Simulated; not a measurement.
# Run report: C$_{3}$H$_{10}$GeSi, nudged elastic band (part 2 of 2)

C$_{3}$H$_{10}$GeSi, SMILES C=C([SiH3])[CH2][GeH3]; RKS PBE/def2-SVP. It belongs to a series of runs on one base structure; here: band between the two ends.

Geometry of the input (Å):
```
C  -0.0536  1.2710  1.4912
C  -0.3851  0.2875  0.6202
Si -1.9765  0.4563  -0.3939
C  0.4622  -0.9466  0.4382
Ge 1.7631  -0.7759  -1.0639
H  -0.6684  2.1778  1.6103
H  0.8497  1.2023  2.1256
H  -2.6490  1.7609  -0.0673
H  -2.9125  -0.6823  -0.0743
H  -1.6979  0.3976  -1.8739
H  -0.1503  -1.8490  0.2291
H  1.0672  -1.1601  1.3451
H  2.7773  0.3483  -0.7248
H  1.0293  -0.4194  -2.3832
H  2.5225  -2.1191  -1.2491
```

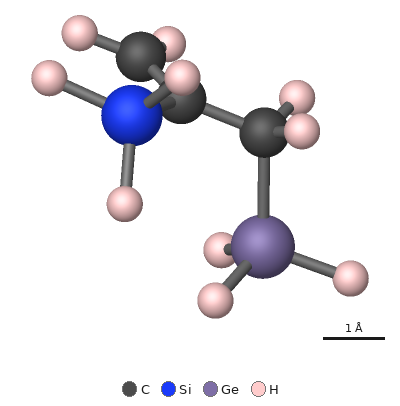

The input geometry (ball-and-stick view, seen at a tilt). Sticks mark near contacts.

```
Total energy: -67639.40097445 eV, -2485.7021381783 hartree
Atom 0 at    -0.064111     1.265814     1.532574 Å, force    -0.005565     0.012465     0.007754 eV/Å
Atom 1 at    -0.366551     0.282812     0.652186 Å, force     0.002038    -0.009209    -0.005199 eV/Å
Atom 2 at    -1.918914     0.475476    -0.432261 Å, force     0.002632     0.005172     0.001221 eV/Å
Atom 3 at     0.488761    -0.946982     0.493244 Å, force    -0.001048     0.000934    -0.000464 eV/Å
Atom 4 at     1.700454    -0.806748    -1.083964 Å, force    -0.000229     0.000182    -0.000309 eV/Å
Atom 5 at    -0.678184     2.176856     1.631044 Å, force     0.000032    -0.001623    -0.001983 eV/Å
Atom 6 at     0.815538     1.199760     2.199118 Å, force     0.002594    -0.005970    -0.003548 eV/Å
Atom 7 at    -2.043861    -0.697647    -1.367400 Å, force    -0.000956    -0.002163    -0.002039 eV/Å
Atom 8 at    -1.867987     1.739672    -1.248637 Å, force     0.000066    -0.000854     0.000776 eV/Å
Atom 9 at    -3.155473     0.528332     0.426049 Å, force    -0.001484     0.000168     0.001355 eV/Å
Atom 10 at    -0.118984    -1.863354     0.340254 Å, force     0.000425     0.000507     0.000123 eV/Å
Atom 11 at     1.134899    -1.113739     1.381067 Å, force     0.001074     0.000524     0.001699 eV/Å
Atom 12 at     2.750571     0.304206    -0.820253 Å, force    -0.000010     0.000169     0.000105 eV/Å
Atom 13 at     0.879020    -0.434435    -2.347635 Å, force     0.000101    -0.000646    -0.000043 eV/Å
Atom 14 at     2.422924    -2.160824    -1.326085 Å, force     0.000326     0.000344     0.000553 eV/Å
Dipole moment:     0.074015    -0.065047     0.127493 e Å
this run last wrote the band of iteration 16 to [file]
```

The last band as extended XYZ (Å, eV, eV/Å):
```
15
Properties=species:S:1:pos:R:3:forces:R:3 image=0 energy=-67639.45167
C    -0.0536    1.2710    1.4912   -0.0070  -0.0044   0.0046
C    -0.3851    0.2875    0.6202    0.0011  -0.0053   0.0022
Si   -1.9765    0.4563   -0.3939    0.0020   0.0014   0.0020
C     0.4622   -0.9466    0.4382   -0.0011   0.0030  -0.0015
Ge    1.7631   -0.7759   -1.0639    0.0011   0.0043  -0.0023
H    -0.6684    2.1778    1.6103    0.0044   0.0012  -0.0016
H     0.8497    1.2023    2.1256   -0.0003   0.0023  -0.0036
H    -2.6490    1.7609   -0.0673    0.0010  -0.0010  -0.0018
H    -2.9125   -0.6823   -0.0743    0.0030   0.0019  -0.0017
H    -1.6979    0.3976   -1.8739   -0.0037   0.0000   0.0020
H    -0.1503   -1.8490    0.2291    0.0013   0.0017   0.0004
H     1.0672   -1.1601    1.3451   -0.0011  -0.0014  -0.0005
H     2.7773    0.3483   -0.7248   -0.0028  -0.0027  -0.0016
H     1.0293   -0.4194   -2.3832    0.0038  -0.0028   0.0025
H     2.5225   -2.1191   -1.2491   -0.0013   0.0018   0.0009
15
Properties=species:S:1:pos:R:3:forces:R:3 image=1 energy=-67639.42556
C    -0.0724    1.2149    1.5272    0.0002   0.0005  -0.0024
C    -0.3845    0.2514    0.6279    0.0030   0.0008  -0.0021
Si   -1.9709    0.4336   -0.3977   -0.0007   0.0038   0.0005
C     0.4744   -0.9701    0.4231   -0.0031   0.0010   0.0005
Ge    1.7683   -0.7029   -1.0717    0.0017  -0.0026   0.0003
H    -0.6865    2.1220    1.6513    0.0041   0.0057  -0.0057
H     0.8141    1.1310    2.1828    0.0041   0.0043  -0.0037
H    -2.2848    1.8862   -0.6290   -0.0123   0.0034   0.0172
H    -3.1355   -0.1988    0.3205   -0.0006  -0.0201  -0.0016
H    -1.8288   -0.2649   -1.7240    0.0060   0.0125  -0.0106
H    -0.1215   -1.8728    0.1736   -0.0035  -0.0003   0.0012
H     1.0776   -1.2048    1.3257   -0.0023   0.0002   0.0008
H     2.7881    0.3906   -0.6577    0.0012  -0.0029   0.0018
H     1.0197   -0.2379   -2.3485    0.0024  -0.0028   0.0001
H     2.5209   -2.0284   -1.3742   -0.0002  -0.0034   0.0037
15
Properties=species:S:1:pos:R:3:forces:R:3 image=2 energy=-67639.40146
C    -0.1179    1.1694    1.6108   -0.0031  -0.0002   0.0057
C    -0.3801    0.2339    0.6679   -0.0036  -0.0005  -0.0024
Si   -1.9217    0.4515   -0.4275    0.0050   0.0079   0.0005
C     0.5139   -0.9577    0.4461    0.0068  -0.0030  -0.0021
Ge    1.7267   -0.6988   -1.1150   -0.0011   0.0004   0.0004
H    -0.7615    2.0529    1.7584    0.0001  -0.0007   0.0002
H     0.7573    1.0882    2.2815    0.0001  -0.0003  -0.0004
H    -1.8547    1.7230   -1.2321    0.0019  -0.0049  -0.0009
H    -3.1636    0.5073    0.4224   -0.0016   0.0040   0.0015
H    -2.0475   -0.7099   -1.3769   -0.0024  -0.0053  -0.0007
H    -0.0652   -1.8822    0.2404   -0.0009  -0.0004   0.0001
H     1.1616   -1.1529    1.3271   -0.0014   0.0015  -0.0001
H     2.7442    0.4256   -0.7882   -0.0002   0.0010  -0.0007
H     0.8989   -0.2837   -2.3612   -0.0004  -0.0005  -0.0008
H     2.4875   -2.0176   -1.4244    0.0008   0.0010  -0.0002
15
Properties=species:S:1:pos:R:3:forces:R:3 image=3 energy=-67639.43258
C    -0.1524    1.1252    1.6715   -0.0044   0.0058   0.0083
C    -0.3860    0.2285    0.6837   -0.0029  -0.0039  -0.0043
Si   -1.9050    0.4777   -0.4291   -0.0015  -0.0006   0.0038
C     0.5282   -0.9411    0.4276    0.0070  -0.0001  -0.0051
Ge    1.7215   -0.6922   -1.1499    0.0015   0.0031   0.0009
H    -0.8205    1.9827    1.8554   -0.0020  -0.0053   0.0022
H     0.7233    1.0355    2.3408   -0.0025  -0.0078   0.0008
H    -1.5720    1.2585   -1.6742    0.0077  -0.0107  -0.0088
H    -2.9672    1.2267    0.3276    0.0061   0.0156  -0.0034
H    -2.4488   -0.8585   -0.8645   -0.0085  -0.0015   0.0104
H    -0.0445   -1.8724    0.2317   -0.0001   0.0000  -0.0007
H     1.1919   -1.1332    1.2974    0.0009   0.0004  -0.0008
H     2.7003    0.4804   -0.8798   -0.0027   0.0049  -0.0016
H     0.8807   -0.3720   -2.4145   -0.0004  -0.0026  -0.0012
H     2.5286   -1.9967   -1.3946    0.0018   0.0028  -0.0005
15
Properties=species:S:1:pos:R:3:forces:R:3 image=4 energy=-67639.45141
C    -0.1196    1.0983    1.6271   -0.0089  -0.0042  -0.0092
C    -0.4032    0.2095    0.6445    0.0112   0.0047   0.0063
Si   -1.9781    0.4505   -0.3805    0.0049   0.0030  -0.0015
C     0.4867   -0.9704    0.3456   -0.0155  -0.0095   0.0042
Ge    1.7977   -0.6160   -1.1140    0.0051   0.0030  -0.0057
H    -0.7655    1.9672    1.8328    0.0038   0.0002   0.0045
H     0.7751    0.9873    2.2674    0.0018   0.0010   0.0032
H    -1.6670    0.6393   -1.8427    0.0011  -0.0020  -0.0046
H    -2.7282    1.6522    0.1227   -0.0011   0.0045  -0.0006
H    -2.8550   -0.7706   -0.2696   -0.0063  -0.0063   0.0024
H    -0.0952   -1.8647    0.0373    0.0031   0.0019   0.0019
H     1.0881   -1.2583    1.2342    0.0017   0.0013  -0.0003
H     2.7587    0.5171   -0.6677   -0.0021   0.0009   0.0000
H     1.0683   -0.1851   -2.4132   -0.0001   0.0017  -0.0001
H     2.6155   -1.9070   -1.3945    0.0014  -0.0002  -0.0006
15
Properties=species:S:1:pos:R:3:forces:R:3 image=5 energy=-67639.43067
C    -0.0797    1.1670    1.5631    0.0011   0.0104  -0.0036
C    -0.3880    0.2328    0.6321   -0.0002  -0.0001  -0.0015
Si   -1.9728    0.4439   -0.3890   -0.0026  -0.0005   0.0010
C     0.4724   -0.9809    0.3907    0.0016  -0.0042   0.0004
Ge    1.7767   -0.6670   -1.0861    0.0004  -0.0009   0.0009
H    -0.6955    2.0686    1.7140    0.0032   0.0045  -0.0045
H     0.8057    1.0643    2.2176    0.0041   0.0000  -0.0043
H    -1.8005   -0.1358   -1.7682    0.0055   0.0139  -0.0079
H    -2.3349    1.8992   -0.4990   -0.0123   0.0031   0.0168
H    -3.1172   -0.2888    0.2641    0.0019  -0.0181  -0.0043
H    -0.1220   -1.8755    0.1093   -0.0035   0.0027   0.0001
H     1.0706   -1.2454    1.2884   -0.0024  -0.0004   0.0010
H     2.7926    0.4140   -0.6315    0.0010  -0.0038   0.0020
H     1.0382   -0.1646   -2.3544    0.0024  -0.0033  -0.0002
H     2.5326   -1.9826   -1.4217   -0.0002  -0.0032   0.0039
15
Properties=species:S:1:pos:R:3:forces:R:3 image=6 energy=-67639.40093
C    -0.0641    1.2658    1.5326   -0.0056   0.0125   0.0078
C    -0.3666    0.2828    0.6522    0.0020  -0.0092  -0.0052
Si   -1.9189    0.4755   -0.4323    0.0026   0.0052   0.0012
C     0.4888   -0.9470    0.4932   -0.0010   0.0009  -0.0005
Ge    1.7005   -0.8067   -1.0840   -0.0002   0.0002  -0.0003
H    -0.6782    2.1769    1.6310    0.0000  -0.0016  -0.0020
H     0.8155    1.1998    2.1991    0.0026  -0.0060  -0.0035
H    -2.0439   -0.6976   -1.3674   -0.0010  -0.0022  -0.0020
H    -1.8680    1.7397   -1.2486    0.0001  -0.0009   0.0008
H    -3.1555    0.5283    0.4260   -0.0015   0.0002   0.0014
H    -0.1190   -1.8634    0.3403    0.0004   0.0005   0.0001
H     1.1349   -1.1137    1.3811    0.0011   0.0005   0.0017
H     2.7506    0.3042   -0.8203    0.0000   0.0002   0.0001
H     0.8790   -0.4344   -2.3476    0.0001  -0.0006   0.0000
H     2.4229   -2.1608   -1.3261    0.0003   0.0003   0.0006
15
Properties=species:S:1:pos:R:3:forces:R:3 image=7 energy=-67639.43283
C    -0.0559    1.3629    1.4917   -0.0074  -0.0229  -0.0055
C    -0.3546    0.3438    0.6509   -0.0077   0.0077   0.0009
Si   -1.8912    0.5027   -0.4540    0.0001  -0.0051   0.0047
C     0.5010   -0.8917    0.5506    0.0068  -0.0033   0.0008
Ge    1.6530   -0.9378   -1.0753    0.0015   0.0017  -0.0020
H    -0.6827    2.2671    1.5610    0.0062   0.0036   0.0117
H     0.8330    1.3278    2.1483   -0.0033   0.0092   0.0081
H    -2.5089   -0.8532   -0.6787   -0.0086  -0.0024   0.0116
H    -1.5570    1.0773   -1.8059    0.0077  -0.0093  -0.0151
H    -2.8954    1.4057    0.2074    0.0040   0.0160  -0.0047
H    -0.1161   -1.8144    0.5117   -0.0014  -0.0011  -0.0012
H     1.1830   -0.9821    1.4229    0.0000  -0.0004  -0.0027
H     2.6781    0.2248   -1.0175   -0.0019   0.0044  -0.0038
H     0.7843   -0.7891   -2.3528    0.0012  -0.0006  -0.0014
H     2.4074   -2.2945   -1.1309    0.0027   0.0026  -0.0015
15
Properties=species:S:1:pos:R:3:forces:R:3 image=8 energy=-67639.45171
C     0.0331    1.4344    1.3385   -0.0001   0.0109   0.0002
C    -0.3564    0.3729    0.5923   -0.0046  -0.0059  -0.0039
Si   -1.9667    0.4889   -0.3996    0.0044   0.0003   0.0043
C     0.4403   -0.9059    0.5336    0.0014  -0.0057   0.0060
Ge    1.7013   -0.9659   -1.0105   -0.0010   0.0004   0.0008
H    -0.5434    2.3733    1.3654    0.0011  -0.0033   0.0005
H     0.9503    1.4033    1.9557   -0.0012  -0.0021  -0.0011
H    -2.9352   -0.5680    0.0687    0.0004   0.0002  -0.0009
H    -1.7308    0.2517   -1.8690   -0.0006   0.0000   0.0000
H    -2.5816    1.8478   -0.2101    0.0000   0.0005   0.0001
H    -0.2102   -1.8021    0.4486    0.0023   0.0047  -0.0013
H     1.0645   -1.0361    1.4435   -0.0035   0.0008  -0.0046
H     2.7547    0.1613   -0.8436   -0.0044  -0.0050  -0.0035
H     0.9406   -0.7613   -2.3470    0.0059  -0.0004   0.0057
H     2.4176   -2.3449   -1.0372    0.0001   0.0047  -0.0024
```

Results in brief:

```csv
quantity,value
outcome,converged
"highest image above the start",0.051 eV
"highest image above the end",0.051 eV
wall time,6 min (CPU time 12 min)
peak memory,0.2 GiB
```

Whether the highest image is a saddle point, and of what order, was not checked.

Hardware used: 2 threads of Arm Neoverse V2. The host was shared with other jobs. The program was a development build.
